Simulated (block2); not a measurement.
# HOI (hypoiodous acid): DMRG/STO-6G

What is the vertical ionisation energy of HOI (hypoiodous acid) at DMRG/STO-6G? 

The calculation is run with block2 0.5.4.

1 further run of the same task is left out (set aside as unsound or not needed).

## 1. The structure to begin with

HOI: 3 atoms, total charge 0, spin state singlet. SMILES: `OI`. Geometry: relaxed at PBE0-D4/def2-TZVP.

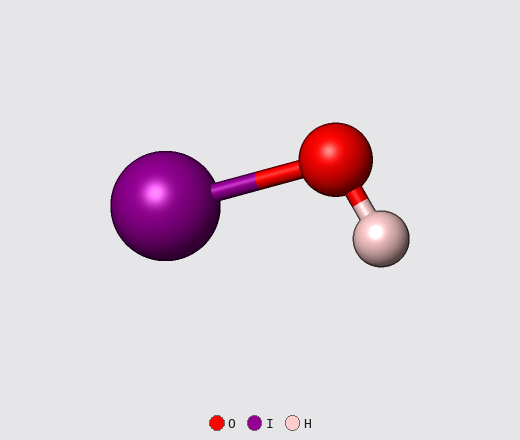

Viewed from a chosen angle; oxygen red, iodine purple, hydrogen pink.

## 2. The energy at DMRG/STO-6G

The input, prepare.py:

```python
from pyscf import ao2mo, cc, dft, gto, mcscf, mp, scf
from pyscf.tools import fcidump

mol = gto.M(atom="mol.xyz", basis="sto-6g", spin=0, verbose=3, max_memory=2000)
print("nao                            = %d" % (mol.nao))
mf = scf.RHF(mol)
mf.conv_tol = 1e-10
mf.max_cycle = 200
mf.kernel()
if not mf.converged:
    mf = mf.newton().run(mf.mo_coeff, mf.mo_occ)
print("E(SCF)                         = %.10f" % (mf.e_tot))
# single-reference ladder for comparison
ref = mf
pt = mp.MP2(ref, frozen=19).run()
mycc = cc.CCSD(ref, frozen=19)
mycc.max_cycle = 150
mycc.kernel()
print("E(MP2)                         = %.10f" % (pt.e_tot))
if mycc.converged:
    print(f"E(CCSD)                        = {mycc.e_tot:.10f}")
    print(f"E(CCSD(T))                     = {mycc.e_tot + mycc.ccsd_t():.10f}")
    print("T1 diagnostic                  = %.4f" % (mycc.get_t1_diagnostic()))
# a few density functionals on the same geometry and basis
ks = dft.RKS(mol, xc="m06l").set(conv_tol=1e-9, verbose=3).run()
if ks.converged:
    print("E(M06-L)                       = %.8f" % (ks.e_tot))
ks = dft.RKS(mol, xc="lda,vwn5").set(conv_tol=1e-9, verbose=3).run()
if ks.converged:
    print(f"E(SVWN5)                       = {ks.e_tot:.8f}")
ks = dft.RKS(mol, xc="hse06").set(conv_tol=1e-9, verbose=3).run()
if ks.converged:
    print(f"E(HSE06)                       = {ks.e_tot:.8f}")
ks = dft.RKS(mol, xc="revpbe").set(conv_tol=1e-9, verbose=3).run()
if ks.converged:
    print(f"E(revPBE)                      = {ks.e_tot:.8f}")
ks = dft.RKS(mol, xc="pbe").set(conv_tol=1e-9, verbose=3).run()
if ks.converged:
    print(f"E(PBE)                         = {ks.e_tot:.8f}")
# rotate to MP2 natural orbitals
occ_no, mo = mcscf.addons.make_natural_orbitals(mp.MP2(mf, frozen=19).run())
mf.mo_coeff = mo
# write the integrals of the correlated orbitals
cas = mcscf.CASCI(mf, 14, 24)
h1, ecore = cas.get_h1eff()
fcidump.from_integrals("FCIDUMP", h1, cas.get_h2eff(), 14, 24, nuc=ecore, ms=0)
# exact diagonalisation in the same space
ci = mcscf.CASCI(mf, 14, (12, 12))
ci.fix_spin_(ss=0)
ci.fcisolver.conv_tol = 1e-10
ci.fcisolver.max_cycle = 200
ci.kernel()
print("FCI energy                     = %.10f" % (ci.e_tot))
```

The input, dmrg.conf:

```
sym c1
orbitals FCIDUMP
nelec 24
spin 0
irrep 1
occ 2 2 2 2 2 2 2 2 2 2 2 2 0 0
cbias 0.2
schedule
0 50 1E-07 1E-04
4 100 1E-07 1E-05
8 100 1E-08 0.0
end
maxiter 14
sweep_tol 1E-07
fiedler
mem 2g
num_thrds 1
prefix ./tmp
outputlevel 1
onepdm
```

Run with:

```bash
$ python prepare.py && block2main dmrg.conf
```

The log of the run:

```text
$ python prepare.py
nao                            = 33
converged SCF energy = -6960.6999380613
E(SCF)                         = -6960.6999380613
E(RMP2) = -6960.74900740396  E_corr = -0.0490693426617714
E(SCS-RMP2) = -6960.75515757392  E_corr = -0.0552195126188646
E(CCSD) = -6960.766196005081  E_corr = -0.06625794378010015
E(MP2)                         = -6960.7490074040
E(CCSD)                        = -6960.7661960051
CCSD(T) correction = -0.00026954431471434
E(CCSD(T))                     = -6960.7664655494
T1 diagnostic                  = 0.0061
converged SCF energy = -6963.60773331071
E(M06-L)                       = -6963.60773331
converged SCF energy = -6956.56479156725
E(SVWN5)                       = -6956.56479157
converged SCF energy = -6962.9010795864
E(HSE06)                       = -6962.90107959
converged SCF energy = -6963.00485520646
E(revPBE)                      = -6963.00485521
converged SCF energy = -6962.6679414191
E(PBE)                         = -6962.66794142
E(RMP2) = -6960.74900740396  E_corr = -0.0490693426617714
E(SCS-RMP2) = -6960.75515757392  E_corr = -0.0552195126188646
CASCI E = -6960.76662827969  E(CI) = -161.264648963323  S^2 = 0.0000000
FCI energy                     = -6960.7666282797

$ block2main dmrg.conf

[... 32 lines left out ...]
integral sym error =            0
[... 42 lines left out ...]
Final canonical form =  LLLLLLLLLLLLLC 12
DMRG Energy = -6960.766628278218377
npdm string = ['(C+D)0']

Build NPDM MPO | Nsites =    14 | Nmaxops =  2 | SymbolFree = T | Cutoff = 0.00e+00
 Site =     0 /    14 .. L =        4 R =        1 M =            0 Tmid = 0.000 T = 0.000
 Site =     1 /    14 .. L =        4 R =       27 M =           27 Tmid = 0.000 T = 0.000
 Site =     2 /    14 .. L =        4 R =       25 M =           25 Tmid = 0.000 T = 0.000
 Site =     3 /    14 .. L =        4 R =       23 M =           23 Tmid = 0.000 T = 0.000
 Site =     4 /    14 .. L =        4 R =       21 M =           21 Tmid = 0.000 T = 0.000
 Site =     5 /    14 .. L =        4 R =       19 M =           19 Tmid = 0.000 T = 0.000
 Site =     6 /    14 .. L =        4 R =       17 M =           17 Tmid = 0.000 T = 0.000
 Site =     7 /    14 .. L =        4 R =       15 M =           15 Tmid = 0.000 T = 0.000
 Site =     8 /    14 .. L =        4 R =       13 M =           13 Tmid = 0.000 T = 0.000
 Site =     9 /    14 .. L =        4 R =       11 M =           11 Tmid = 0.000 T = 0.000
 Site =    10 /    14 .. L =        4 R =        9 M =            9 Tmid = 0.000 T = 0.000
 Site =    11 /    14 .. L =        4 R =        7 M =            7 Tmid = 0.000 T = 0.000
 Site =    12 /    14 .. L =        4 R =        5 M =            5 Tmid = 0.000 T = 0.000
 Site =    13 /    14 .. L =        1 R =        4 M =            4 Tmid = 0.000 T = 0.000
Ttotal =      0.000

Expectation | Direction = backward | BRA bond dimension =  100 | KET bond dimension =  100
Time elapsed =      0.061
NPDM Sorting | Nsites =    14 | Nmaxops =  2 | DotSite = 2 | SymbolFree = T | Compressed = T | LowMem = F | Mem = 1.53 KB
Ttotal =      0.000

DMRG OCC =   2.000 2.000 2.000 2.000 2.000 1.999 1.999 1.999 1.997 1.997 1.972 1.930 0.078 0.030
```

Wall time 34 s (1 thread of Arm Neoverse V1, shared host); peak memory 0.24 GiB.

## 3. The doublet cation: the energy at DMRG/STO-6G

The input, make_fcidump.py:

```python
from pyscf import ao2mo, cc, dft, gto, mcscf, mp, scf
from pyscf.tools import fcidump

geom = "mol.xyz"
mol = gto.M(
    atom=geom,
    basis="sto-6g",
    charge=1,
    spin=1,
    verbose=4,
)
print("basis functions = %d" % (mol.nao))
mf = scf.ROHF(mol)
mf.conv_tol = 1e-10
mf.max_cycle = 200
mf.kernel()
if not mf.converged:
    mf = mf.newton().run(mf.mo_coeff, mf.mo_occ)
print("SCF energy = %.10f" % (mf.e_tot))
ref = scf.UHF(mol).run(mf.make_rdm1(), conv_tol=1e-10)
pt = mp.MP2(ref, frozen=19).run()
mycc = cc.CCSD(ref, frozen=19)
mycc.max_cycle = 150
mycc.kernel()
print(f"E(MP2) = {pt.e_tot:.10f}")
if mycc.converged:
    print(f"E(CCSD) = {mycc.e_tot:.10f}")
    print(f"CCSD(T) total energy = {mycc.e_tot + mycc.ccsd_t():.10f}")
ks = dft.UKS(mol, xc="m06l").set(conv_tol=1e-9, verbose=3).run(mf.make_rdm1())
if ks.converged:
    print("E(M06-L) = %.8f" % (ks.e_tot))
ks = dft.UKS(mol, xc="lda,vwn5").set(conv_tol=1e-9, verbose=3).run(mf.make_rdm1())
if ks.converged:
    print(f"E(SVWN5) = {ks.e_tot:.8f}")
ks = dft.UKS(mol, xc="hse06").set(conv_tol=1e-9, verbose=3).run(mf.make_rdm1())
if ks.converged:
    print("E(HSE06) = %.8f" % (ks.e_tot))
ks = dft.UKS(mol, xc="revpbe").set(conv_tol=1e-9, verbose=3).run(mf.make_rdm1())
if ks.converged:
    print(f"E(revPBE) = {ks.e_tot:.8f}")
ks = dft.UKS(mol, xc="pbe").set(conv_tol=1e-9, verbose=3).run(mf.make_rdm1())
if ks.converged:
    print(f"E(PBE) = {ks.e_tot:.8f}")
occ_no, mo = mcscf.addons.make_natural_orbitals(mp.MP2(mf.to_uhf(), frozen=19).run())
mf.mo_coeff = mo
cas = mcscf.CASCI(mf, 14, 23)
h1, ecore = cas.get_h1eff()
fcidump.from_integrals("FCIDUMP", h1, cas.get_h2eff(), 14, 23, nuc=ecore, ms=1)
ci = mcscf.CASCI(mf, 14, (12, 11))
ci.fix_spin_(ss=0.75)
ci.fcisolver.conv_tol = 1e-10
ci.fcisolver.max_cycle = 200
ci.kernel()
print("exact diagonalisation = %.10f" % (ci.e_tot))
```

The input, input.conf:

```
sym c1
orbitals FCIDUMP
nelec 23
spin 1
irrep 1
occ 2 2 2 2 2 2 2 2 2 2 2 1 0 0
cbias 0.2
schedule
0 25 1E-08 1E-03
3 50 1E-08 1E-04
7 75 1E-08 1E-04
10 100 1E-08 1E-05
12 100 1E-09 0.0
end
maxiter 18
sweep_tol 1E-06
fiedler
mem 2g
num_thrds 1
prefix ./tmp
outputlevel 1
onepdm
```

Run with:

```bash
$ python make_fcidump.py && block2main input.conf
```

The log of the run:

```text
$ python make_fcidump.py

[INPUT] verbose = 4
[INPUT] num. atoms = 3
[INPUT] num. electrons = 61
[INPUT] charge = 1
[INPUT] spin (= nelec alpha-beta = 2S) = 1
[INPUT] symmetry False subgroup None
[INPUT] Mole.unit = angstrom
[INPUT] Symbol           X                Y                Z      unit          X                Y                Z       unit  Magmom
[INPUT]  1 O     -0.376230000000  -0.467640000000  -0.253400000000 AA   -0.710971659845  -0.883711524892  -0.478856599965 Bohr   0.0
[INPUT]  2 I      1.247110000000   0.130190000000   0.697040000000 AA    2.356696347206   0.246023444157   1.317214697867 Bohr   0.0
[INPUT]  3 H     -0.870890000000   0.337450000000  -0.443630000000 AA   -1.645743584622   0.637688080734  -0.838339200641 Bohr   0.0

nuclear repulsion = 129.681216651504
number of shells = 15
number of NR pGTOs = 198
number of NR cGTOs = 33
basis = sto-6g
ecp = {}
CPU time:         0.55
basis functions = 33

******** <class 'pyscf.scf.rohf.ROHF'> ********
method = ROHF
initial guess = minao
damping factor = 0
level_shift factor = 0
DIIS = <class 'pyscf.scf.diis.CDIIS'>
diis_start_cycle = 1
diis_space = 8
diis_damp = 0
SCF conv_tol = 1e-10
SCF conv_tol_grad = None
SCF max_cycles = 200
direct_scf = True
direct_scf_tol = 1e-13
chkfile to save SCF result = tmpl7h4e3mh
max_memory 1800 MB (current use 153 MB)
num. doubly occ = 30  num. singly occ = 1
[... 29 lines left out ...]
SCF energy = -6960.4143427015
[... 103 lines left out ...]
Init t2, MP2 energy = -0.0871928593063858
[... 21 lines left out ...]
CCSD(T) total energy = -6960.5181754003
[... 20 lines left out ...]
converged SCF energy = -6956.29441348495  <S^2> = 0.75061413  2S+1 = 2.000614
[... 21 lines left out ...]
converged SCF energy = -6962.73810662175  <S^2> = 0.75036558  2S+1 = 2.0003655
[... 26 lines left out ...]
sorting_mo_energy = False
[... 55 lines left out ...]
integral sym error =            0
[... 54 lines left out ...]
Final canonical form =  LLLLLLLLLLLLLC 12
DMRG Energy = -6960.520118479455050
npdm string = ['(C+D)0']

Build NPDM MPO | Nsites =    14 | Nmaxops =  2 | SymbolFree = T | Cutoff = 0.00e+00
 Site =     0 /    14 .. L =        4 R =        1 M =            0 Tmid = 0.000 T = 0.000
 Site =     1 /    14 .. L =        4 R =       27 M =           27 Tmid = 0.000 T = 0.000
 Site =     2 /    14 .. L =        4 R =       25 M =           25 Tmid = 0.000 T = 0.000
 Site =     3 /    14 .. L =        4 R =       23 M =           23 Tmid = 0.000 T = 0.000
 Site =     4 /    14 .. L =        4 R =       21 M =           21 Tmid = 0.000 T = 0.000
 Site =     5 /    14 .. L =        4 R =       19 M =           19 Tmid = 0.000 T = 0.000
 Site =     6 /    14 .. L =        4 R =       17 M =           17 Tmid = 0.000 T = 0.000
 Site =     7 /    14 .. L =        4 R =       15 M =           15 Tmid = 0.000 T = 0.000
 Site =     8 /    14 .. L =        4 R =       13 M =           13 Tmid = 0.000 T = 0.000
 Site =     9 /    14 .. L =        4 R =       11 M =           11 Tmid = 0.000 T = 0.000
 Site =    10 /    14 .. L =        4 R =        9 M =            9 Tmid = 0.000 T = 0.000
 Site =    11 /    14 .. L =        4 R =        7 M =            7 Tmid = 0.000 T = 0.000
 Site =    12 /    14 .. L =        4 R =        5 M =            5 Tmid = 0.000 T = 0.000
 Site =    13 /    14 .. L =        1 R =        4 M =            4 Tmid = 0.000 T = 0.000
Ttotal =      0.000

Expectation | Direction = backward | BRA bond dimension =  100 | KET bond dimension =  100
Time elapsed =      0.095
NPDM Sorting | Nsites =    14 | Nmaxops =  2 | DotSite = 2 | SymbolFree = T | Compressed = T | LowMem = F | Mem = 1.53 KB
Ttotal =      0.000

DMRG OCC =   2.000 2.000 2.000 2.000 2.000 1.998 1.997 1.992 1.973 1.937 1.907 1.061 0.107 0.028
```

Wall time 48 s (1 thread of Arm Neoverse V1, shared host); peak memory 0.24 GiB.

## 4. Results

At DMRG/STO-6G, 19 core orbitals frozen:

| quantity | value |
| --- | --- |
| run 1, DMRG/STO-6G: total energy | -6960.76663 Eh |
| run 1, DMRG/STO-6G: T1 diagnostic of the CCSD step | 0.006 |
| doublet cation: total energy | -6960.52012 Eh |
| vertical ionisation energy (to the doublet cation) | 6.708 eV |

Removing an electron at fixed nuclei costs 6.71 eV (155 kcal/mol). In a minimal basis such a difference can be off by several eV, whatever the method. Relativity is left out (run 1, DMRG/STO-6G) although the molecule holds a heavy atom. Relativity is left out (doublet cation) although the molecule holds a heavy atom.
